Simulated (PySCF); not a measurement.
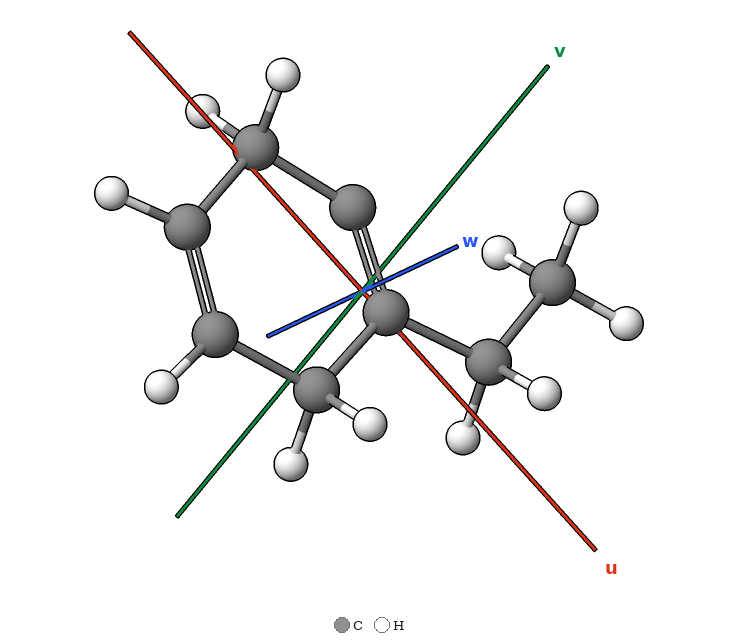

The lines u, v and w are the principal axes of the g tensor. State: neutral, doublet. The geometry was computed by an optimisation with PBE0-D3(BJ)/def2-SVP. No frequency run is at hand to confirm it as a minimum. Properties computed with UKS B3LYP, IGLO-III on C, pcH-1 on H, non-relativistic, mean-field spin-orbit, GIAO (PySCF 2.14.0).

> Along which axis does g lie farthest from the free-electron value?

Along w: the shift is 891 ppm.

Give the principal values and shifts.

```
axis        g  shift (ppm)
   u  2.00165         −665
   v  2.00211         −205
   w  2.00321          891
```

The PySCF run behind this (19 atoms in its input) took 3.2 min on one thread (processor not recorded).
